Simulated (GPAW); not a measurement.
Property calculation of AlH2S2

System: AlH2S2, multiplicity 2, SMILES [SH][Al][SH].
Method: PBE/real-space grid, UKS, scalar-relativistic datasets (GPAW 26.7.0).

The geometry comes from this level: GFN2-xTB.

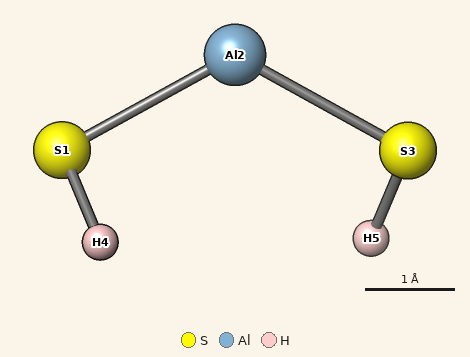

Fig. 1: The input geometry (ball-and-stick view, seen at a tilt; atoms are numbered from 1 in the order of the input). Sticks mark near contacts. Bond lengths as drawn: Al–S 2.23 Å and H–S 1.33 Å.

Results in brief:

```tsv
quantity	value
outcome	converged
energy relative to the program's reference atoms	−18.4561 eV
largest force	0.720 eV/Å
dipole moment	0.09 D
hardware	1 thread of AMD EPYC (Zen 3), 189 GiB of memory available, shared host
wall time	2.9 min
peak memory	0.88 GiB
```

Input (run.py):
```python
import numpy as np
from ase import Atoms
from ase.units import Bohr, Debye
from gpaw import GPAW

# Atomic positions
positions_bohr = np.array(
              [[ -3.623607,  -0.493219,  -0.632416],
               [ -0.616882,   2.284547,   0.359256],
               [  3.425790,   1.171951,   0.767323],
               [ -2.493305,  -2.397439,   0.554578],
               [  3.308003,  -0.565860,  -1.048741]])
atoms = Atoms(['S', 'Al', 'S', 'H', 'H'], positions=positions_bohr * Bohr)
atoms.center(vacuum=4.5)
atoms.set_initial_magnetic_moments([0.333333, 0.333333, 0.333333, 0.0, 0.0])

# DFT calculator
calculator = GPAW(mode='fd',
                  h=0.18,
                  xc='PBE',
                  occupations={'name': 'fermi-dirac', 'width': 0.0, 'fixmagmom': True},
                  maxiter=150,
                  symmetry='off',
                  txt='-')
atoms.calc = calculator

energy = atoms.get_potential_energy()
print(f'Energy = {energy:.5f} eV')
forces = atoms.get_forces()
print('Forces (eV/Ang)')
for symbol, f in zip(atoms.symbols, forces):
    print(f'{symbol:2} {f[0]:9.4f} {f[1]:9.4f} {f[2]:9.4f}')
dipole = atoms.get_dipole_moment() / Debye
print(f'Dipole = {np.linalg.norm(dipole):.3f} D')
print('Moments:', atoms.get_magnetic_moments().round(3))
```

Launch command:
```bash
python3 run.py
```

Output:
```
__  _  _
 | _ |_)|_||  |
 |__||  | ||/\| - 26.7.0

units:  Angstrom and eV
cores:  1
OpenMP: False

Versions:
  Python: 3.12.14
  ASE:    3.29.0
  Numpy:  2.5.5
  Scipy:  1.18.1
  Libxc:  7.0.0

Input parameters:
  mode=FD(),
  h=0.18,
  maxiter=150,
  occupations=Occupations(name='fermi-dirac', width=0.0, fixmagmom=True),
  symmetry=Symmetry(point_group=False, time_reversal=False),
  xc=XC(name='PBE')

Diagonalizing LCAO Hamiltonian
Converting LCAO to fd mode
        .------------------------------.
       /|                              |
      / |                              |
     /  |                              |
    /   |                              |
   /    |                              |
  /     |                              |
 *      |                              |
 |      |           Al                 |
 |      |                S             |
 |      |      SH       H              |
 |      |                              |
 |      .------------------------------.
 |     /                              /
 |    /                              /
 |   /                              /
 |  /                              /
 | /                              /
 |/                              /
 *------------------------------*

Atoms  # Å, Bohr magnetons
|   | symbol |        x |        y |        z |    initial magnetic moments |
|---|--------|----------|----------|----------|-----------------------------|
| 0 |      S | 4.500000 | 5.507670 | 4.720310 | ( 0.0000,  0.0000,  0.3333) |
| 1 |     Al | 6.091090 | 6.977600 | 5.245080 | ( 0.0000,  0.0000,  0.3333) |
| 2 |      S | 8.230380 | 6.388840 | 5.461020 | ( 0.0000,  0.0000,  0.3333) |
| 3 |      H | 5.098130 | 4.500000 | 5.348440 | ( 0.0000,  0.0000,  0.0000) |
| 4 |      H | 8.168050 | 5.469230 | 4.500000 | ( 0.0000,  0.0000,  0.0000) |

Unit cell  # Å
| periodic |         x |         y |        z |   lengths |    angles |
|----------|-----------|-----------|----------|-----------|-----------|
|       no | 12.730380 |  0.000000 | 0.000000 | 12.730380 | 90.000000 |
|       no |  0.000000 | 11.477600 | 0.000000 | 11.477600 | 90.000000 |
|       no |  0.000000 |  0.000000 | 9.961020 |  9.961020 | 90.000000 |

Number of symmetries: 1
Symmetry operations  # r_c * U_cc + t_c -> r_c
|   | kind |            matrix            |
|---|------|------------------------------|
| 0 |  E   |  1, 0, 0,  0, 1, 0,  0, 0, 1 |

BZ-sampling:
  Number of BZ points: 1
  Number of IBZ points: 1

  Monkhorst-Pack size: [1, 1, 1]
  Monkhorst-Pack shift: [0, 0, 0]

K-points  # in reciprocal-cell coordinates
|   |                                coordinates |     weight |
|---|--------------------------------------------|------------|
| 0 | (  0.00000000,   0.00000000,   0.00000000) | 1.00000000 |

Uniform wave function grid shape: (np.int64(71), np.int64(63), np.int64(55))
Spin-components: 2 (collinear spins)
Bands:           14
Projectors:      21
Spin-degeneracy: 1
Datatype:        float64

  Storage: CPU
  Wave functions: 55_107_360 bytes (55_107_360 per core)

Parallelization:
  kpt:    1
  domain: 1
  band:   1

Density:
  Valence electrons: 17.0
  Components: 2
  Grid points: [72 64 56]
  Charge: 0.0  # |e|

Potential:
  Grid points: [72 64 56]

species:
  S:
    name:    Sulfur
    Z:       16.0
    valence: 6
    core:    10
    charge:  0.0  # [|e|]
    file:    S.PBE.gz
    compensation charges:
      type: gauss
      rc: 0.24  # [Å]
      lmax: 2
    cutoffs:
      filter: 1.77  # [Å]
      core: 1.66  # [Å]
    projectors
    | kind |    occ | energy [eV] | rcut [Å] |
    |------|--------|-------------|----------|
    |   3s |  2.000 |     -17.254 |    0.974 |
    |   3p |  4.000 |      -7.008 |    0.979 |
    |    s |        |       9.957 |    0.974 |
    |    p |        |      20.203 |    0.979 |
    |    d |        |       0.000 |    0.900 |

    Using partial waves for S as LCAO basis

  Al:
    name:    Aluminium
    Z:       13.0
    valence: 3
    core:    10
    charge:  0.0  # [|e|]
    file:    Al.PBE.gz
    compensation charges:
      type: gauss
      rc: 0.34  # [Å]
      lmax: 2
    cutoffs:
      filter: 1.91  # [Å]
      core: 2.36  # [Å]
    projectors
    | kind |    occ | energy [eV] | rcut [Å] |
    |------|--------|-------------|----------|
    |   3s |  2.000 |      -7.753 |    1.085 |
    |   3p |  1.000 |      -2.712 |    1.085 |
    |    s |        |      19.459 |    1.085 |
    |    p |        |      24.499 |    1.085 |
    |    d |        |       0.000 |    1.085 |

    Using partial waves for Al as LCAO basis

  H:
    name:    Hydrogen
    Z:       1.0
    valence: 1
    core:    0
    charge:  0.0  # [|e|]
    file:    H.PBE.gz
    compensation charges:
      type: gauss
      rc: 0.15  # [Å]
      lmax: 2
    cutoffs:
      filter: 0.85  # [Å]
      core: 0.53  # [Å]
    projectors
    | kind |    occ | energy [eV] | rcut [Å] |
    |------|--------|-------------|----------|
    |   1s |  1.000 |      -6.494 |    0.476 |
    |    s |        |      20.717 |    0.476 |
    |    p |        |       0.000 |    0.476 |

    Using partial waves for H as LCAO basis

Reference energy: -28343.643384  # eV

eigensolver:
  PPCG
  Converge bands: occupied
  niter=2

density mixing:
  MSR1-Mixer
  Pratt-step length: 0.05
  Maximum mixing coefficient: 0.75
  Old densities: 10
  SVD Regularization: 0.005
  Good broyden scale: 1.0
  Trust region scale: 1.0
  Backstep threshold: 4.0
  History deletion threshold: 6.0
  Fourier metric: weight=20.0, sigma=0.015

occupation numbers:
  Fixed magnetic moment: 1.000
  # Zero width

FastPoissonSolver using
    Stencil: 6*3+1=19 point O(h^6) finite-difference Laplacian
    FFT axes: []
    FST axes: [np.int64(2), np.int64(1), np.int64(0)]

xc functional:
  name: PBE with 2 nearest neighbor stencil
interpolation: tri-quintic # 5. degree polynomial

Initialization done in: 11.164 s

convergence criteria:
- Maximum [total energy] change in last 3 cyles: 0.0005 eV / valence electron
- Maximum integral of absolute [dens]ity change: 0.0001 electrons / valence electron
- Maximum integral of absolute [eigenst]ate change: 4e-08 eV^2 / valence electron
maximum number of iterations: 150

SCF iterations
|iter     |     time |      energy | eigst |  dens |  magmom |
|---------|----------|-------------|-------|-------|---------|
|iter:   1| 00:00:18 |  -19.001967 | +0.91 |       |  +0.9850|
|iter:   2| 00:00:27 |  -18.940815 | -0.07 | -0.66 |  +0.9857|
|iter:   3| 00:00:37 |  -18.630708 | +0.45 | -0.69 |  +0.9958|
|iter:   4| 00:00:46 |  -18.437477 | +0.01 | -1.06 |  +0.9974|
|iter:   5| 00:00:56 |  -18.448863 | -0.93 | -1.40 |  +0.9988|
|iter:   6| 00:01:08 |  -18.455338 | -1.45 | -1.73 |  +0.9999|
|iter:   7| 00:01:18 |  -18.455885c| -2.34 | -2.29 |  +1.0000|
|iter:   8| 00:01:29 |  -18.456056c| -2.96 | -2.64 |  +1.0000|
|iter:   9| 00:01:38 |  -18.456072c| -3.72 | -3.21 |  +1.0000|
|iter:  10| 00:01:47 |  -18.456077c| -4.28 | -3.55 |  +1.0000|
|iter:  11| 00:01:58 |  -18.456077c| -4.98 | -3.88 |  +1.0000|
|iter:  12| 00:02:08 |  -18.456078c| -5.47 | -4.25c|  +1.0000|
|iter:  13| 00:02:17 |  -18.456078c| -6.17 | -4.69c|  +1.0000|
|iter:  14| 00:02:30 |  -18.456078c| -6.68 | -4.96c|  +1.0000|
|iter:  15| 00:02:41 |  -18.456078c| -7.30 | -5.35c|  +1.0000|
|iter:  16| 00:02:50 |  -18.456078c| -7.50c| -5.84c|  +1.0000|

Converged in 16 steps
SCF loop duration: 158.678 s (9.917 s/step)
Energy contributions relative to reference atoms: (reference = -28343.643384)

Energy contributions:
  Kinetic:          22.646042
  Coulomb:         -23.963374
  Zero:              0.281879
  External:          0.000000
  Xc:              -17.420625
  Entropy:           0.000000
  Spinorbit:         0.000000
  ----------------------------
  Free energy:     -18.456078
  Extrapolated:    -18.456078

dipole moment: (0.007518, -0.015327, -0.005566)  # |e|*Ang

Total magnetic moment: (0.000000, 0.000000, 0.999999)

Local magnetic moments
|        x |        y |        z |
|----------|----------|----------|
| 0.000000 | 0.000000 | 0.064286 |  # S    0
| 0.000000 | 0.000000 | 0.208975 |  # Al   1
| 0.000000 | 0.000000 | 0.064904 |  # S    2
| 0.000000 | 0.000000 | 0.001368 |  # H    3
| 0.000000 | 0.000000 | 0.001282 |  # H    4

Fermi levels: -5.055, -3.650
Eigenvalues  # (at kpt = [0.000, 0.000, 0.000])
| band index |      eig [eV] | occ [0-1] |      eig [eV] | occ [0-1] |
|------------|---------------|-----------|---------------|-----------|
|          0 |       -18.308 |     1.000 |       -18.200 |     1.000 |
|          1 |       -18.049 |     1.000 |       -17.944 |     1.000 |
|          2 |       -10.733 |     1.000 |       -10.555 |     1.000 |
|          3 |       -10.307 |     1.000 |       -10.244 |     1.000 |
|          4 |        -9.217 |     1.000 |        -9.059 |     1.000 |
|          5 |        -7.684 |     1.000 |        -7.527 |     1.000 |
|          6 |        -6.731 |     1.000 |        -6.668 |     1.000 |
|          7 |        -6.675 |     1.000 |        -6.582 |     1.000 |
|          8 |        -5.055 |     1.000 |        -3.650 |     0.000 |
|          9 |        -2.549 |     0.000 |        -1.874 |     0.000 |
|         10 |        -0.894 |     0.000 |        -0.777 |     0.000 |
|         11 |        -0.835 |     0.000 |        -0.610 |     0.000 |
|         12 |        -0.751 |     0.000 |        -0.533 |     0.000 |
|         13 |         0.329 |     0.000 |         0.558 |     0.000 |

Gap: 1.527 eV
Transition (v -> c):
  (s=1, k=0, n=7, [0.00, 0.00, 0.00]) -> (s=0, k=0, n=8, [0.00, 0.00, 0.00])
No difference between direct/indirect transitions
vacuum-level: 0.000  # V
Energy = -18.45608 eV

Forces  # eV/Ang
|        x |        y |        z |
|----------|----------|----------|
| -0.40710 |  0.49441 | -0.31435 |  # S    0
| -0.01039 |  0.02847 |  0.00555 |  # Al   1
|  0.05680 |  0.48361 |  0.44270 |  # S    2
|  0.40195 | -0.52612 |  0.28240 |  # H    3
| -0.10306 | -0.49959 | -0.42883 |  # H    4

Force computation time: 0.413  # s
Forces (eV/Ang)
S    -0.4071    0.4944   -0.3144
Al   -0.0104    0.0285    0.0055
S     0.0568    0.4836    0.4427
H     0.4019   -0.5261    0.2824
H    -0.1031   -0.4996   -0.4288
Dipole = 0.086 D
Moments: [0.064 0.209 0.065 0.001 0.001]
```
